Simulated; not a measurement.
Run report: SiH6O, molecular dynamics (part 1 of 2)

SiH6O (disordered cell, 40 atoms in the cell), computed with DFT r2SCAN-D3(BJ), scalar-relativistic, plane waves, PAW, no spin polarisation.

It belongs to a series of runs on one base structure; here: dynamics from the start. Figures and captions count atoms from 1; the log counts them from 0 in places.

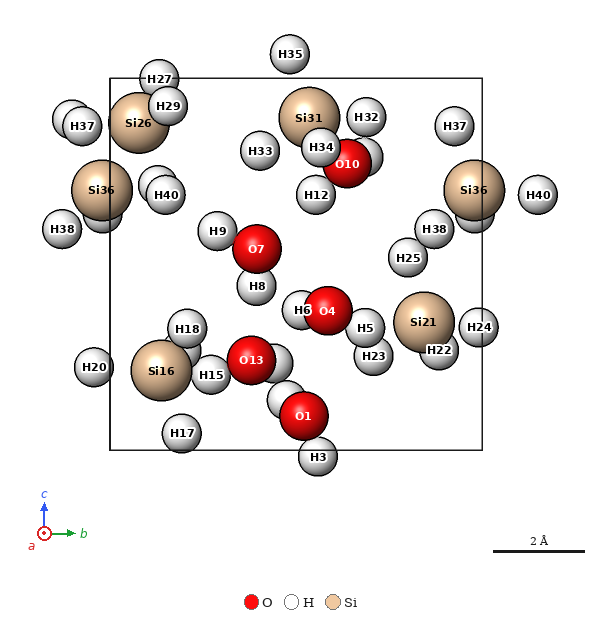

The input geometry (spheres-only view of the cell of the calculation, along the a axis; atoms are numbered from 1 in the order of the input).

**Input**
```yaml
accuracy: low
crystal:
  lattice:
    - [8.188244, 0.0, 0.0]
    - [0.0, 8.188244, 0.0]
    - [0.0, 0.0, 8.188244]
  atoms:
    - { symbol: O, position: [0.57687239, 0.52120021, 0.0922511] }
    - { symbol: H, position: [0.47703372, 0.47501933, 0.13502263] }
    - { symbol: H, position: [0.54725263, 0.55866706, -0.01661755] }
    - { symbol: O, position: [0.88094466, 0.58587894, 0.37509686] }
    - { symbol: H, position: [0.83664402, 0.6857331, 0.32906258] }
    - { symbol: H, position: [0.7855814, 0.51524724, 0.37675768] }
    - { symbol: O, position: [0.43180351, 0.39514215, 0.54100977] }
    - { symbol: H, position: [0.36579855, 0.39383959, 0.44194412] }
    - { symbol: H, position: [0.41778186, 0.28876416, 0.58911465] }
    - { symbol: O, position: [0.47585008, 0.63722256, 0.77067284] }
    - { symbol: H, position: [0.36843929, 0.68125849, 0.78748418] }
    - { symbol: H, position: [0.45947036, 0.55352181, 0.6866326] }
    - { symbol: O, position: [0.25959864, 0.3801645, 0.2417603] }
    - { symbol: H, position: [0.15730972, 0.43931664, 0.23374056] }
    - { symbol: H, position: [0.23534176, 0.27172598, 0.20329471] }
    - { symbol: Si, position: [0.73210495, 0.13847747, 0.21461597] }
    - { symbol: H, position: [0.76569598, 0.19289909, 0.04542136] }
    - { symbol: H, position: [0.85708545, 0.20768361, 0.32714177] }
    - { symbol: H, position: [0.56781188, 0.19223424, 0.268044] }
    - { symbol: H, position: [0.74012474, -0.04301497, 0.22328143] }
    - { symbol: Si, position: [0.21128605, 0.84408497, 0.3439648] }
    - { symbol: H, position: [0.05144975, 0.88414136, 0.2686747] }
    - { symbol: H, position: [0.28883049, 0.70827968, 0.25356987] }
    - { symbol: H, position: [0.31790927, 0.99061719, 0.33032762] }
    - { symbol: H, position: [0.18931843, 0.80075852, 0.51811272] }
    - { symbol: Si, position: [0.20303319, 0.07821853, 0.87985956] }
    - { symbol: H, position: [0.07636006, 0.13257974, 0.99767644] }
    - { symbol: H, position: [0.15533354, 0.12890395, 0.71268398] }
    - { symbol: H, position: [0.36056247, 0.1558711, 0.92495984] }
    - { symbol: H, position: [0.21878914, -0.10188927, 0.88909855] }
    - { symbol: Si, position: [0.94707087, 0.53585563, 0.89383368] }
    - { symbol: H, position: [0.85014957, 0.68888519, 0.89541041] }
    - { symbol: H, position: [0.86089906, 0.40338656, 0.80510686] }
    - { symbol: H, position: [1.10750218, 0.56695016, 0.81384141] }
    - { symbol: H, position: [0.97927019, 0.48333504, 1.06418964] }
    - { symbol: Si, position: [0.63395298, -0.02116442, 0.69844098] }
    - { symbol: H, position: [0.63675678, -0.07435267, 0.87088573] }
    - { symbol: H, position: [0.73635193, -0.12846665, 0.59450441] }
    - { symbol: H, position: [0.46295839, -0.01964816, 0.63655262] }
    - { symbol: H, position: [0.69607789, 0.14960083, 0.68663545] }
basis:
  ecutwfc: 500.0
kpoints:
  mp_grid: { grid: [1, 1, 1] }
hamiltonian:
  xc: r2scan
  dispersion: d3bj
scf:
  occupations: { method: fermi_dirac, width: 0.02 }
  lower_state_search: "off"
md:
  timestep: 0.5
  n_steps: 20
  ensemble: nvt_langevin
  temperature: 400.0
  initial_velocities: maxwell_boltzmann
  seed: 745005
  friction: 0.02
```

Hardware: 1 thread of Arm Neoverse V1, 24 GiB of memory available, shared host.

Launched with:
```bash
dft run input.yaml --threads 1 --pin off --max-ram 3072MiB --backend cpu --events-out ev --progress --plain --runs-dir out
```

**What the program printed**
```
Warning: md: disabling space-group detection — thermal motion breaks the input geometry's symmetry, so no spatial operation reduces the k-mesh or symmetrises the density; time reversal is kept, so that k and −k are solved as one point where they differ and the mesh holds both, and exact exchange and, on two spinor components, a DFT+U term hold to it where the run has them: on two components no moment then forms, and a state that bears one, which a typed moment (crystal.atoms[].spin; refused beside efield: under a hybrid functional) reaches, can lie lower, under hf by electronvolts; crystal.symmetry.detect: false (a key that needs symmetry detection or time reversal refuses this as the deck is read) with time_reversal: false beside it drops time reversal too
Warning: the engine holds no damping parameters fitted to this dispersion correction and functional, so the run takes those fitted to r2scan beside the three-body term, which d3bj leaves out (hamiltonian.dispersion, under Limitations)
settings of this run that can trade accuracy for cost: accuracy: low. Do not mix this run's numbers with those of runs without the same settings; the input reference describes each key
Engine: dft, aarch64-unknown-linux-gnu
Pseudopotentials: kind: paw
Pseudopotential: O, paw, valence charge 6, recommended cutoff 500 eV (meta_gga), O.paw
Pseudopotential: H, paw, valence charge 1, recommended cutoff 500 eV (meta_gga), H.paw
Pseudopotential: Si, paw, valence charge 4, recommended cutoff 500 eV (meta_gga), Si.paw
Functional definition: r2SCAN
  parameter k0 = 0.174
  parameter k1 = 0.065
  parameter a1 = 4.9479
  exchange = r2scan_x(k0 = k0, k1 = k1, a1 = a1)
  correlation = r2scan_c
Crystal: 40 atoms, lattice volume = 549.000 Å³
Basis set: ecut = 500 eV, 13949 PW (Γ), exchange–correlation on 180×180×180 points (27 copies of the dense FFT grid, shifted against one another)
Bands: 80, of which v1, the nominal top of the filled ones, is band 40 counted from 1 (39 counted from 0)
Symmetry: 1 space group operations
k-points: 1
Non-local potential: O, projectors of the file, l = 0: 2, l = 1: 2, l = 2: 1
Non-local potential: H, projectors of the file, l = 0: 2, l = 1: 1
Non-local potential: Si, projectors of the file, l = 0: 2, l = 1: 2, l = 2: 2
PAW form: soft (Blöchl's): semilocal exchange-correlation on the pseudo side does not see the compensation charge
PAW frozen core: O, regenerated for the run's functional (the file was generated under x = pbe(κ = 0.804, μ = 0.2195149727645171), c = pbe(β = 0.06672455060314922))
PAW frozen core: Si, regenerated for the run's functional (the file was generated under x = pbe(κ = 0.804, μ = 0.2195149727645171), c = pbe(β = 0.06672455060314922))
PAW one-centre angular grid: O, 302 points (default); XC on 160 Gauss nodes
PAW one-centre angular grid: H, 302 points (default); XC on 160 Gauss nodes
PAW one-centre angular grid: Si, 302 points (default); XC on 160 Gauss nodes
Initial density: superposition of atomic densities (neutral atoms: chi_scale 0, normalization atom), corrected by the library's trained network
Initial wavefunctions: pseudopotential atomic-orbital guess
Functional: x = r2scan, c = r2scan; τ floored in thin density (d = 2e-4 eV/Å³)
SCF iter   1: F=-6518.319482 eV  HF=-6519.204313 eV  |F-HF|=8.85e-1  |Δ(HF+E_count)|=         —  Δρ=5.11e-3  dr2=2.59e-1  dr2_τ=8.93e-1  ethr=1.77e-3  ⟨swp⟩=7.0  Hψ=429  notcnv=0  defer=23
preconditioner: auto → Resta (q_TF=auto, 1.979 Å⁻¹)  ε∞=2.2  [insulator: Δε(μ)=5.685 eV  Ē_g=12.322 eV  σ=0.020 eV  W_gap=1.00  n_scr=80 (ndim 8)  ℏωp=13.3 eV  f_vac=0.162  D(μ)=0.00/eV (n_scr^D=0)  ε∞_Penn≈2.2]
SCF iter   2: F=-6518.417405 eV  HF=-6518.448719 eV  |F-HF|=3.13e-2  |Δ(HF+E_count)|=   7.56e-1  Δρ=2.84e-3  dr2=5.21e-2  dr2_τ=3.29e-3  ethr=3.23e-4  ⟨swp⟩=3.0  Hψ=146  notcnv=0  defer=35
SCF iter   3: F=-6518.428392 eV  HF=-6518.431549 eV  |F-HF|=3.16e-3  |Δ(HF+E_count)|=   1.72e-2  Δρ=1.05e-3  dr2=7.52e-3  dr2_τ=1.12e-3  ethr=6.51e-5  ⟨swp⟩=4.0  Hψ=99  notcnv=0  defer=1
automatic band count: iteration 3 solves 46 bands in place of 80: the levels show a gap, and the empty bands left out lie too high to hold charge; the band table lists the bands solved (type scf.n_extra_bands for more)
SCF iter   4: F=-6518.431384 eV  HF=-6518.431260 eV  |F-HF|=1.23e-4  |Δ(HF+E_count)|=   2.88e-4  Δρ=3.73e-4  dr2=8.48e-4  dr2_τ=2.75e-5  ethr=9.40e-6  ⟨swp⟩=3.0  Hψ=98  notcnv=0  defer=1
SCF iter   5: F=-6518.431495 eV  HF=-6518.431493 eV  |F-HF|=1.51e-6  |Δ(HF+E_count)|=   2.33e-4  Δρ=1.18e-4  dr2=6.69e-5  dr2_τ=5.07e-6  ethr=1.06e-6  ⟨swp⟩=2.0  Hψ=101  notcnv=0  defer=1
SCF iter   6: F=-6518.431504 eV  HF=-6518.431505 eV  |F-HF|=1.24e-6  |Δ(HF+E_count)|=   1.19e-5  Δρ=5.00e-5  dr2=1.08e-5  dr2_τ=1.35e-6  ethr=8.37e-8  ⟨swp⟩=2.0  Hψ=89  notcnv=0  defer=1
SCF iter   7: F=-6518.431485 eV  HF=-6518.431485 eV  |F-HF|=1.02e-7  |Δ(HF+E_count)|=   1.97e-5  Δρ=1.72e-5  dr2=1.35e-6  dr2_τ=1.69e-7  ethr=1.36e-8  ⟨swp⟩=3.0  Hψ=87  notcnv=0  defer=1
SCF iter   8: F=-6518.431486 eV  HF=-6518.431486 eV  |F-HF|=7.20e-8  |Δ(HF+E_count)|=   3.67e-7  Δρ=3.12e-6  dr2=6.49e-8  dr2_τ=2.71e-9  ethr=1.69e-9  ⟨swp⟩=2.0  Hψ=85  notcnv=0  defer=1
SCF iter   9: F=-6518.431486 eV  HF=-6518.431486 eV  |F-HF|=6.08e-10  |Δ(HF+E_count)|=   8.71e-8  Δρ=1.28e-6  dr2=6.75e-9  dr2_τ=6.90e-10  ethr=5.00e-11  ⟨swp⟩=5.0  Hψ=205  notcnv=0
SCF 1 converged in 9 iterations: F = -6518.431486 eV  dr2 = 6.75e-9
  greatest PAW one-centre occupation: 0.873 electrons in one spin orbital (limit 2), on the O atom at site 9 (counted from 0), in its partial waves of l = 0
md step     0: t =     0.00 fs  T =   390.0 K  F+E_penalty+E_count = -6518.43148587 eV  E_kin = 2.016456 eV  (9 SCF iters)
Initial density: handed on by an earlier stage of this run
Initial wavefunctions: those handed on with the density
iter 1 solved again at ethr=1.95e-5 eV; its pass at ethr=3.10e-3 eV (dr2=1.56e-2 eV) is discarded
SCF iter   1: F=-6518.375831 eV  HF=-6518.379468 eV  |F-HF|=3.64e-3  |Δ(HF+E_count)|=         —  Δρ=2.40e-3  dr2=1.63e-2  dr2_τ=6.36e-3  ethr=1.95e-5  ⟨swp⟩=4.0  Hψ=294  notcnv=0
automatic band count: iteration 1 solves 46 bands in place of 80: the levels show a gap, and the empty bands left out lie too high to hold charge; the band table lists the bands solved (type scf.n_extra_bands for more)
preconditioner: auto → Resta (q_TF=auto, 1.979 Å⁻¹)  ε∞=2.9  [insulator: Δε(μ)=5.355 eV  Ē_g=9.627 eV  σ=0.020 eV  W_gap=1.00  n_scr=80 (ndim 8)  ℏωp=13.3 eV  f_vac=0.156  D(μ)=0.00/eV (n_scr^D=0)  ε∞_Penn≈2.9]
SCF iter   2: F=-6518.378284 eV  HF=-6518.378560 eV  |F-HF|=2.76e-4  |Δ(HF+E_count)|=   9.08e-4  Δρ=1.21e-3  dr2=4.21e-3  dr2_τ=2.65e-4  ethr=1.95e-5  ⟨swp⟩=3.0  Hψ=85  notcnv=0
SCF iter   3: F=-6518.378494 eV  HF=-6518.378934 eV  |F-HF|=4.40e-4  |Δ(HF+E_count)|=   3.74e-4  Δρ=4.18e-4  dr2=6.75e-4  dr2_τ=1.24e-4  ethr=5.26e-6  ⟨swp⟩=3.0  Hψ=96  notcnv=0
SCF iter   4: F=-6518.378801 eV  HF=-6518.378793 eV  |F-HF|=8.00e-6  |Δ(HF+E_count)|=   1.41e-4  Δρ=6.42e-5  dr2=3.49e-5  dr2_τ=7.66e-7  ethr=8.44e-7  ⟨swp⟩=3.0  Hψ=90  notcnv=0
SCF iter   5: F=-6518.378776 eV  HF=-6518.378775 eV  |F-HF|=1.49e-6  |Δ(HF+E_count)|=   1.86e-5  Δρ=2.33e-5  dr2=3.16e-6  dr2_τ=2.35e-7  ethr=4.36e-8  ⟨swp⟩=2.0  Hψ=80  notcnv=0
SCF iter   6: F=-6518.378777 eV  HF=-6518.378777 eV  |F-HF|=2.14e-7  |Δ(HF+E_count)|=   1.82e-6  Δρ=9.75e-6  dr2=5.27e-7  dr2_τ=3.05e-8  ethr=3.95e-9  ⟨swp⟩=2.0  Hψ=85  notcnv=0
SCF iter   7: F=-6518.378777 eV  HF=-6518.378777 eV  |F-HF|=1.81e-7  |Δ(HF+E_count)|=   3.92e-7  Δρ=8.51e-6  dr2=2.81e-7  dr2_τ=3.74e-8  ethr=6.59e-10  ⟨swp⟩=3.0  Hψ=108  notcnv=0
SCF iter   8: F=-6518.378777 eV  HF=-6518.378777 eV  |F-HF|=8.10e-9  |Δ(HF+E_count)|=   4.51e-8  Δρ=1.09e-6  dr2=6.73e-9  dr2_τ=3.83e-10  ethr=5.00e-11  ⟨swp⟩=4.0  Hψ=244  notcnv=0
SCF 2 converged in 8 iterations: F = -6518.378777 eV  dr2 = 6.73e-9
[...]
  greatest PAW one-centre occupation: 0.874 electrons in one spin orbital (limit 2), on the O atom at site 9 (counted from 0), in its partial waves of l = 0
md step     1: t =     0.50 fs  T =   383.6 K  F+E_penalty+E_count = -6518.37877699 eV  E_kin = 1.983216 eV  (8 SCF iters)
[... from here on the SCF iterations and repeated set-up lines of each step are left out, up to the last step ...]
md step     2: t =     1.00 fs  T =   344.7 K  F+E_penalty+E_count = -6518.25749026 eV  E_kin = 1.782315 eV  (8 SCF iters)
md step     3: t =     1.50 fs  T =   307.4 K  F+E_penalty+E_count = -6518.10538347 eV  E_kin = 1.589563 eV  (8 SCF iters)
md step     4: t =     2.00 fs  T =   287.1 K  F+E_penalty+E_count = -6517.95314857 eV  E_kin = 1.484219 eV  (8 SCF iters)
md step     5: t =     2.50 fs  T =   265.4 K  F+E_penalty+E_count = -6517.84396442 eV  E_kin = 1.372440 eV  (6 SCF iters)
md step     6: t =     3.00 fs  T =   253.1 K  F+E_penalty+E_count = -6517.79608825 eV  E_kin = 1.308484 eV  (6 SCF iters)
md step     7: t =     3.50 fs  T =   247.7 K  F+E_penalty+E_count = -6517.79736445 eV  E_kin = 1.280755 eV  (5 SCF iters)
md step     8: t =     4.00 fs  T =   250.2 K  F+E_penalty+E_count = -6517.82557724 eV  E_kin = 1.293489 eV  (6 SCF iters)
md step     9: t =     4.50 fs  T =   258.9 K  F+E_penalty+E_count = -6517.85049991 eV  E_kin = 1.338786 eV  (5 SCF iters)
md step    10: t =     5.00 fs  T =   249.0 K  F+E_penalty+E_count = -6517.85160081 eV  E_kin = 1.287376 eV  (8 SCF iters)
md step    11: t =     5.50 fs  T =   245.5 K  F+E_penalty+E_count = -6517.82756285 eV  E_kin = 1.269426 eV  (6 SCF iters)
md step    12: t =     6.00 fs  T =   236.7 K  F+E_penalty+E_count = -6517.78412153 eV  E_kin = 1.224014 eV  (6 SCF iters)
md step    13: t =     6.50 fs  T =   224.8 K  F+E_penalty+E_count = -6517.74022186 eV  E_kin = 1.162469 eV  (6 SCF iters)
md step    14: t =     7.00 fs  T =   224.8 K  F+E_penalty+E_count = -6517.71427244 eV  E_kin = 1.162442 eV  (6 SCF iters)
md step    15: t =     7.50 fs  T =   216.6 K  F+E_penalty+E_count = -6517.70823861 eV  E_kin = 1.120002 eV  (6 SCF iters)
md step    16: t =     8.00 fs  T =   225.8 K  F+E_penalty+E_count = -6517.72157338 eV  E_kin = 1.167342 eV  (5 SCF iters)
md step    17: t =     8.50 fs  T =   239.1 K  F+E_penalty+E_count = -6517.73335423 eV  E_kin = 1.236158 eV  (6 SCF iters)
md step    18: t =     9.00 fs  T =   244.9 K  F+E_penalty+E_count = -6517.71204661 eV  E_kin = 1.266040 eV  (6 SCF iters)
md step    19: t =     9.50 fs  T =   234.9 K  F+E_penalty+E_count = -6517.65692524 eV  E_kin = 1.214455 eV  (6 SCF iters)
automatic band count: iteration 1 solves 46 bands in place of 80: the levels show a gap, and the empty bands left out lie too high to hold charge; the band table lists the bands solved (type scf.n_extra_bands for more)
preconditioner: auto → Resta (q_TF=auto, 1.979 Å⁻¹)  ε∞=2.9  [insulator: Δε(μ)=5.385 eV  Ē_g=9.535 eV  σ=0.020 eV  W_gap=1.00  n_scr=80 (ndim 8)  ℏωp=13.3 eV  f_vac=0.155  D(μ)=0.00/eV (n_scr^D=0)  ε∞_Penn≈2.9]
md step    20: t =    10.00 fs  T =   230.1 K  F+E_penalty+E_count = -6517.58482662 eV  E_kin = 1.189899 eV  (7 SCF iters)
```

The r2SCAN-D3(BJ) dynamics run behind this (40 atoms in its input) took 7.5 min of wall time on one thread of Arm Neoverse V1. The machine was shared, and the program was a development build.
